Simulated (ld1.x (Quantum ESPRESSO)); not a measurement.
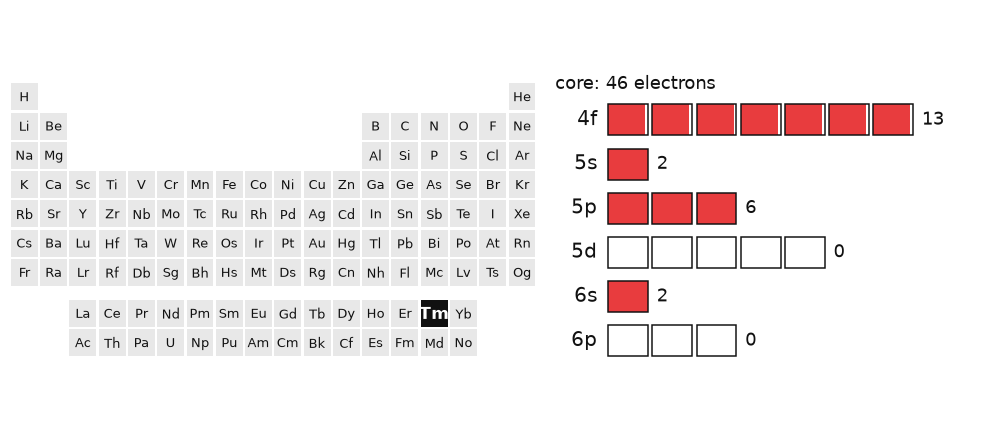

*Left, the place of thulium in the periodic table; right, the valence shells of the reference configuration: a box for each of the 2l + 1 orbitals, shaded by the share of the shell that is filled, with the electron count at the right.*

Run report: Tm, pseudopotential generation

- system: thulium (Tm, Z = 69), core [Kr] 4d10, reference valence 4f13 5s2 5p6 5d0 6s2 6p0, valence charge 23.
- method: PAW potential, PBE, fully relativistic, made with ld1.x (Quantum ESPRESSO) 7.5

**Input file**
```
 &input
   title='Tm', zed=69., rel=2, dft='PBE', iswitch=3,
   config='[Xe] 4f13 5d0 6s2 6p0', rel_dist='average',
   nld=7, rlderiv=4.30, eminld=-6.0, emaxld=5.0, deld=0.02
 /
 &inputp
   pseudotype=3, lpaw=.true., tm=.true., lloc=-2, rcloc=2.35,
   nlcc=.false.,
   which_augfun='PSQ', rmatch_augfun_nc=.true.,
   file_pseudopw='Tm.UPF', file_wfcaegen='ae.wfc', file_wfcncgen='nc.wfc', file_beta='beta', file_chi='chi', file_wfcusgen='us.wfc'
 /
8
5S  1  0   2.00   0.00  2.15  2.45  0.0
6S  2  0   2.00   0.00  2.15  2.45  0.0
5P  2  1   6.00   0.00  1.95  2.10  0.0
6P  3  1   0.00   0.00  1.95  2.10  0.0
5D  3  2   0.00   0.00  3.05  3.95  0.0
5D  3  2   0.00   4.30  3.05  3.95  0.0
4F  4  3  13.00   0.00  0.60  0.75  0.0
4F  4  3   0.00   0.60  0.60  0.75  0.0
 &test
   configts(1)='4f13 5s2 5p6 5d0 6s2 6p0'
 /
```

Launched with:
```bash
ld1.x < Tm.in > Tm.out
```

**Log**
```
     Program LD1 v.7.5
 state nlj           4           3   2.5000000000000000       not converged
 state nlj           4           3   3.5000000000000000       not converged
 state nlj           4           3   2.5000000000000000       not converged
 state nlj           4           3   3.5000000000000000       not converged
 state nlj           5           2   1.5000000000000000       not converged
 state nlj           5           2   2.5000000000000000       not converged
 classical turning point too close to mesh           5           2           2
 classical turning point too close to mesh           5           2          -3
 classical turning point too close to mesh           6           1           1
 classical turning point too close to mesh           6           1          -2
 classical turning point too close to mesh           4           3           3
 classical turning point too close to mesh           4           3          -4
 classical turning point too close to mesh           5           2           2
 classical turning point too close to mesh           5           2          -3
     --------------------------- All-electron run ----------------------------

     Tm
     dirac relativistic calculation

     atomic number is 69.00
     dft =PBE   lsd =0 sic =0 latt =0  beta=0.20 tr2=1.0E-14
     Exchange-correlation= PBE
                           (   1   4   3   4   0   0   0)
     mesh =1269 r(mesh) = 101.07810 a.u. xmin = -7.00 dx = 0.01250
     1 Ry =  13.60569312 eV, c = 137.03599908

     n l j   nl                  e(Ry)          e(Ha)          e(eV)
     Spin orbit split results
     1 0 0.5 1S 1( 2.00)     -4352.5425     -2176.2712    -59219.3574
     2 0 0.5 2S 1( 2.00)      -733.8969      -366.9484     -9985.1758
     2 1 0.5 2P 1( 2.00)      -699.4461      -349.7230     -9516.4485
     2 1 1.5 2P 1( 4.00)      -627.3981      -313.6990     -8536.1859
     3 0 0.5 3S 1( 2.00)      -164.9340       -82.4670     -2244.0412
     3 1 0.5 3P 1( 2.00)      -149.7908       -74.8954     -2038.0077
     3 1 1.5 3P 1( 4.00)      -134.5769       -67.2884     -1831.0116
     4 0 0.5 4S 1( 2.00)       -32.4905       -16.2452      -442.0552
     4 1 0.5 4P 1( 2.00)       -26.4030       -13.2015      -359.2310
     4 1 1.5 4P 1( 4.00)       -22.9695       -11.4847      -312.5154
     3 2 1.5 3D 1( 4.00)      -108.7745       -54.3872     -1479.9523
     3 2 2.5 3D 1( 6.00)      -105.4500       -52.7250     -1434.7200
     5 0 0.5 5S 1( 2.00)        -3.9158        -1.9579       -53.2769
     5 1 0.5 5P 1( 2.00)        -2.2773        -1.1386       -30.9836
     5 1 1.5 5P 1( 4.00)        -1.8580        -0.9290       -25.2795
     4 2 1.5 4D 1( 4.00)       -12.9634        -6.4817      -176.3754
     4 2 2.5 4D 1( 6.00)       -12.3388        -6.1694      -167.8779
     4 3 2.5 4F 1( 5.57)        -0.2768        -0.1384        -3.7659
     4 3 3.5 4F 1( 7.43)        -0.1889        -0.0945        -2.5703
     5 2 1.5 5D 1( 0.00)        -0.0668        -0.0334        -0.9094
     5 2 2.5 5D 1( 0.00)        -0.0534        -0.0267        -0.7266
     6 0 0.5 6S 1( 2.00)        -0.2850        -0.1425        -3.8778
     6 1 0.5 6P 1( 0.00)        -0.0951        -0.0476        -1.2942
     6 1 1.5 6P 1( 0.00)        -0.0775        -0.0388        -1.0550
     Averaged results
     1 0     1S 1( 2.00)     -4352.5425     -2176.2712    -59219.3574
     2 0     2S 1( 2.00)      -733.8969      -366.9484     -9985.1758
     2 1     2P 1( 6.00)      -651.4141      -325.7070     -8862.9401
     3 0     3S 1( 2.00)      -164.9340       -82.4670     -2244.0412
     3 1     3P 1( 6.00)      -139.6482       -69.8241     -1900.0103
     4 0     4S 1( 2.00)       -32.4905       -16.2452      -442.0552
     4 1     4P 1( 6.00)       -24.1140       -12.0570      -328.0873
     3 2     3D 1(10.00)      -106.7798       -53.3899     -1452.8129
     5 0     5S 1( 2.00)        -3.9158        -1.9579       -53.2769
     5 1     5P 1( 6.00)        -1.9978        -0.9989       -27.1809
     4 2     4D 1(10.00)       -12.5886        -6.2943      -171.2769
     4 3     4F 1(13.00)        -0.2266        -0.1133        -3.0827
     5 2     5D 1( 0.00)        -0.0588        -0.0294        -0.7997
     6 0     6S 1( 2.00)        -0.2850        -0.1425        -3.8778
     6 1     6P 1( 0.00)        -0.0834        -0.0417        -1.1348

     final scf error:  7.9E-15 reached in  36 iterations

     Etot =  -27164.336930 Ry,  -13582.168465 Ha, -369589.632160 eV

     Ekin =   30085.673249 Ry,   15042.836624 Ha,  409336.437624 eV
     Encl =  -67341.324069 Ry,  -33670.662034 Ha, -916225.389775 eV
     Eh   =   10665.108114 Ry,    5332.554057 Ha,  145106.188120 eV
     Exc  =    -573.794224 Ry,    -286.897112 Ha,   -7806.868130 eV

     normalization and overlap integrals

     s(1S/1S) =  1.000000  <r> =   0.0200  <r2> =    0.0005  r(max) =   0.0126
     s(2S/2S) =  1.000000  <r> =   0.0843  <r2> =    0.0085  r(max) =   0.0718
     s(2P/2P) =  1.000000  <r> =   0.0701  <r2> =    0.0061  r(max) =   0.0545
     s(2P/2P) =  1.000000  <r> =   0.0775  <r2> =    0.0073  r(max) =   0.0603
     s(3S/3S) =  1.000000  <r> =   0.2205  <r2> =    0.0557  r(max) =   0.2026
     s(3P/3P) =  1.000000  <r> =   0.2103  <r2> =    0.0515  r(max) =   0.1903
     s(3P/3P) =  1.000000  <r> =   0.2241  <r2> =    0.0583  r(max) =   0.2051
     s(4S/4S) =  1.000000  <r> =   0.4977  <r2> =    0.2800  r(max) =   0.4623
     s(4P/4P) =  1.000000  <r> =   0.5062  <r2> =    0.2919  r(max) =   0.4681
     s(4P/4P) =  1.000000  <r> =   0.5381  <r2> =    0.3297  r(max) =   0.4921
     s(3D/3D) =  1.000000  <r> =   0.1973  <r2> =    0.0458  r(max) =   0.1618
     s(3D/3D) =  1.000000  <r> =   0.2016  <r2> =    0.0476  r(max) =   0.1638
     s(5S/5S) =  1.000000  <r> =   1.2312  <r2> =    1.7100  r(max) =   1.0952
     s(5P/5P) =  1.000000  <r> =   1.3936  <r2> =    2.2172  r(max) =   1.1953
     s(5P/5P) =  1.000000  <r> =   1.5106  <r2> =    2.6107  r(max) =   1.2884
     s(4D/4D) =  1.000000  <r> =   0.5651  <r2> =    0.3711  r(max) =   0.4983
     s(4D/4D) =  1.000000  <r> =   0.5765  <r2> =    0.3861  r(max) =   0.5045
     s(4F/4F) =  1.000000  <r> =   0.7984  <r2> =    0.8918  r(max) =   0.4921
     s(4F/4F) =  1.000000  <r> =   0.8236  <r2> =    0.9700  r(max) =   0.4983
     s(5D/5D) =  1.000000  <r> =   3.6194  <r2> =   17.4056  r(max) =   2.0460
     s(5D/5D) =  1.000000  <r> =   3.8990  <r2> =   20.2799  r(max) =   2.1780
     s(6S/6S) =  1.000000  <r> =   3.9717  <r2> =   18.0384  r(max) =   3.3314
     s(6P/6P) =  1.000000  <r> =   5.5522  <r2> =   35.8428  r(max) =   4.4411
     s(6P/6P) =  1.000000  <r> =   6.0135  <r2> =   42.0256  r(max) =   4.7870

     ------------------------ End of All-electron run ------------------------

     --------------------- Generating PAW atomic setup --------------------

      Generating local potential from pseudized AE potential:
      Matching radius rcloc =   2.3500
      Enforcing V''(0)=0 (lloc=-2)

      Local pseudo, rcloc= 2.377 Estimated cut-off energy=     5.71 Ry

      Computing core charge for PAW:

       r > 0.64 : true rho core
       r < 0.64 : rho core = a sin(br)/r    a=  80.23  b=   3.96

      Integrated core pseudo-charge :  18.81

     Fully relativistic calculation: |psi|^2

     Wfc 5S LC norm =  0.99968848 SC norm =  0.00031152 missing  0.00000000
     Speed at rcutus      0.324 a.u.,  v/c =  0.002364,  (v/c)^2 = -0.00000559

     Wfc 6S LC norm =  0.99997232 SC norm =  0.00002676 missing  0.00000093
     Speed at rcutus      0.442 a.u.,  v/c =  0.003228,  (v/c)^2 =  0.00001042

     Wfc 5P LC norm =  0.99975821 SC norm =  0.00024179 missing  0.00000000
     Speed at rcutus      0.342 a.u.,  v/c =  0.002495,  (v/c)^2 = -0.00000623

     Wfc 5P LC norm =  0.99979341 SC norm =  0.00020658 missing  0.00000000
     Speed at rcutus      0.166 a.u.,  v/c =  0.001213,  (v/c)^2 = -0.00000147

     Wfc 6P LC norm =  0.99998677 SC norm =  0.00001315 missing  0.00000008
     Speed at rcutus      0.162 a.u.,  v/c =  0.001181,  (v/c)^2 =  0.00000140

     Wfc 6P LC norm =  0.99998856 SC norm =  0.00000975 missing  0.00000169
     Speed at rcutus      0.084 a.u.,  v/c =  0.000613,  (v/c)^2 =  0.00000038

     Wfc 5D LC norm =  0.99995656 SC norm =  0.00004341 missing  0.00000003
     Speed at rcutus      0.258 a.u.,  v/c =  0.001886,  (v/c)^2 =  0.00000356

     Wfc 5D LC norm =  0.99996231 SC norm =  0.00003604 missing  0.00000165
     Speed at rcutus      0.266 a.u.,  v/c =  0.001940,  (v/c)^2 =  0.00000376

     Wfc 4F LC norm =  0.99932754 SC norm =  0.00067246 missing  0.00000000
     Speed at rcutus      4.494 a.u.,  v/c =  0.032796,  (v/c)^2 =  0.00107561

     Wfc 4F LC norm =  0.99934797 SC norm =  0.00065201 missing  0.00000002
     Speed at rcutus      4.492 a.u.,  v/c =  0.032782,  (v/c)^2 =  0.00107464
      Wfc-us  5S rcutus= 2.437  Estimated cut-off energy=     9.72 Ry
      Wfc-us  6S rcutus= 2.437  Estimated cut-off energy=    19.82 Ry
      Wfc-us  5P rcutus= 2.098  Estimated cut-off energy=    19.18 Ry
      Wfc-us  5P rcutus= 2.098  Estimated cut-off energy=    18.88 Ry
      Wfc-us  6P rcutus= 2.098  Estimated cut-off energy=    34.77 Ry
      Wfc-us  6P rcutus= 2.098  Estimated cut-off energy=    32.33 Ry
      Wfc-us  5D rcutus= 3.919  Estimated cut-off energy=     7.42 Ry
      Wfc-us  5D rcutus= 3.919  Estimated cut-off energy=     7.39 Ry
      Wfc-us  5D rcutus= 3.919  Estimated cut-off energy=     6.62 Ry
      Wfc-us  5D rcutus= 3.919  Estimated cut-off energy=    14.26 Ry
      Wfc-us  4F rcutus= 0.753  Estimated cut-off energy=   274.84 Ry
      Wfc-us  4F rcutus= 0.753  Estimated cut-off energy=   274.60 Ry
      Wfc-us  4F rcutus= 0.753  Estimated cut-off energy=   278.47 Ry
      Wfc-us  4F rcutus= 0.753  Estimated cut-off energy=   277.77 Ry

     Required augmentation: PSQ   radius:    3.950000

 %%%%%%%%%%%%%%%%%%%%%%%%%%%%%%%%%%%%%%%%%%%%%%%%%%%%%%%%%%%%%%%%%%%%%%%%%%%%%%
     Error in routine find_q (1):
     too many iterations
 %%%%%%%%%%%%%%%%%%%%%%%%%%%%%%%%%%%%%%%%%%%%%%%%%%%%%%%%%%%%%%%%%%%%%%%%%%%%%%

     stopping ...
```

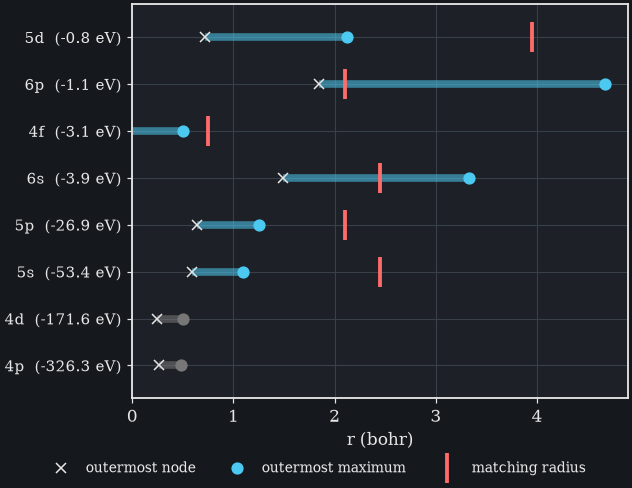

*Outer shells of the all-electron reference atom: each bar runs from the outermost node (or the nucleus) to the outermost maximum of u(r); the tick is the radius chosen for the pseudo-wave. Shells without a tick have no pseudo-wave of their own. Levels, nodes and maxima are from ld1.x, scalar-relativistic.*

- Radii against the shells: 5s: 2.45 bohr, outside the maximum; 5p: 2.10 bohr, outside the maximum; 6s: 2.45 bohr, between node and maximum; 4f: 0.75 bohr, outside the maximum; 6p: 2.10 bohr, between node and maximum; 5d: 3.95 bohr, outside the maximum.

**Outcome**

- outcome: ended with an error
- hardware: 1 CPU thread, shared host

**Diagnosis**

The generator stopped with the message “find_q: too many iterations”. In words: no Bessel wave vectors were found that match the logarithmic derivative at the chosen radius.

Time and hardware: the calculation behind this lasted 0.31 s of wall time on one thread (processor not recorded).
